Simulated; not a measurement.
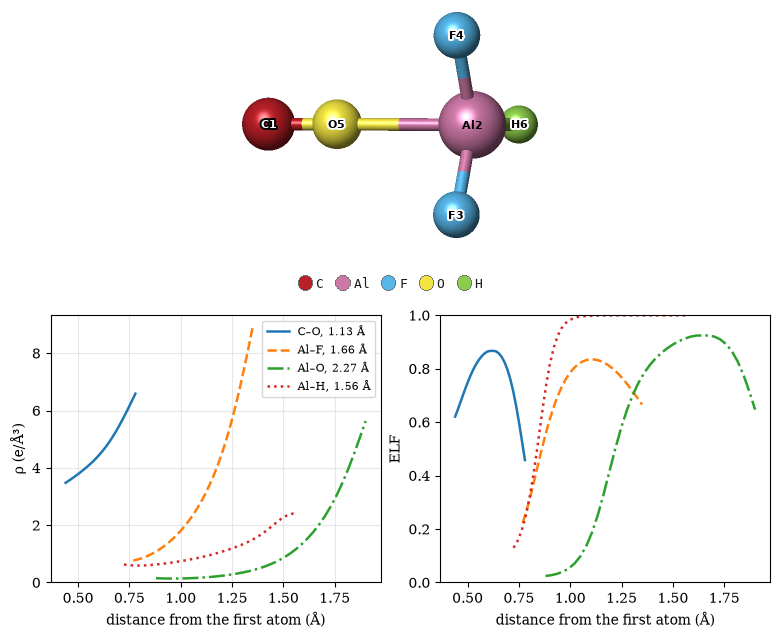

The picture shows: CHAlF$_{2}$O. Electron density and electron localisation function along straight lines between neighbouring atoms. The curves leave out the atomic cores. The structure is drawn too.

Geometry: PBE0-D3(BJ)/def2-SVP.

Computed with isolated molecule in a Gaussian basis; Kohn-Sham density functional theory, functional PBE0.

Input

```
crystal:
  periodic: [false, false, false]
  atoms:
    - symbol: C
      position_ang: [-0.271738, -0.221311, -2.729261]
    - symbol: Al
      position_ang: [-0.745857, -0.056654, 0.635098]
    - symbol: F
      position_ang: [-2.186947, -0.872893, 0.508725]
    - symbol: F
      position_ang: [-0.813711, 1.602226, 0.585873]
    - symbol: O
      position_ang: [-0.399192, -0.180740, -1.604017]
    - symbol: H
      position_ang: [0.553545, -0.792197, 1.103443]
basis:
  gaussian:
    orbitals: def2-TZVPD
output:
  forces: true
  orbitals: {seedname: orbitals}
hamiltonian:
  xc: pbe0
```

Command:

```sh
dft run input.yaml --threads 1 --pin off --max-ram 2610MiB --events-out events.jsonl --progress --plain --runs-dir runs
```

Q: What can be read from the curves?

A: C–O (1.13 Å): ρ is about 4.2 e/Å³ halfway; the ELF peaks at about 0.85 between the atoms: a multiple bond.
Al–F (1.66 Å): ρ is about 0.9 e/Å³ halfway; the ELF peaks at about 0.85 in the valence shell of F, 0.6 Å from its nucleus, and is about 0.40 at the midpoint.
Al–O (2.27 Å): ρ at the midpoint is about 0.19 e/Å³, with its minimum of 0.14 e/Å³ about 1.0 Å from Al; the ELF peaks at about 0.90 in the valence shell of O, 0.7 Å from its nucleus, and is about 0.25 at the midpoint.
Al–H (1.56 Å): ρ is about 0.59 e/Å³ halfway; the ELF climbs to about 1 towards the hydrogen.

The run behind this (6 atoms in its input) took 22 s of wall time on one thread of AMD EPYC (Zen 3). The host was shared, and the program was a development build.
